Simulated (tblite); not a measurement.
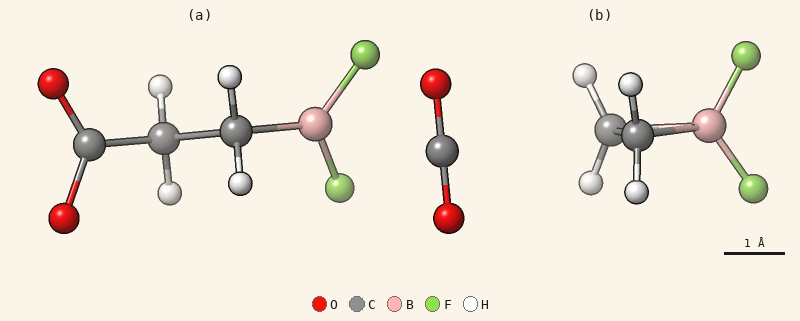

The structure of C$_{3}$H$_{4}$BF$_{2}$O$_{2}$ (multiplicity 2) before (left) and after (right) a relaxation, at one scale.

The picture is a ball-and-stick view, seen from a free direction.

Method: tblite, GFN2-xTB geometry optimisation, gas phase. 

Q: Describe what moved and what it gained.

A: Over 103 geometry steps the energy falls by 53.8 kcal/mol. The largest move after the best rigid fit is that of a C atom, 0.96 Å. Largest moves by element: C 0.96 Å, F 0.56 Å, H 0.46 Å, O 0.32 Å, B 0.23 Å. Among the contacts that change: C–C 1.498 → 3.342 Å, B–C 2.574 → 1.678 Å, C–O 1.386 → 1.143 Å, B–F 1.453 → 1.342 Å. Bonds break, among them: C–C (1.50 → 3.34 Å). Bond angles that change, for instance: O–C–O 120.9° → 180.0°, C–C–B 111.2° → 64.2°, C–C–H 109.2° → 118.8°. The run took 0.39 s on 1 thread of Arm Neoverse V2 (shared host).
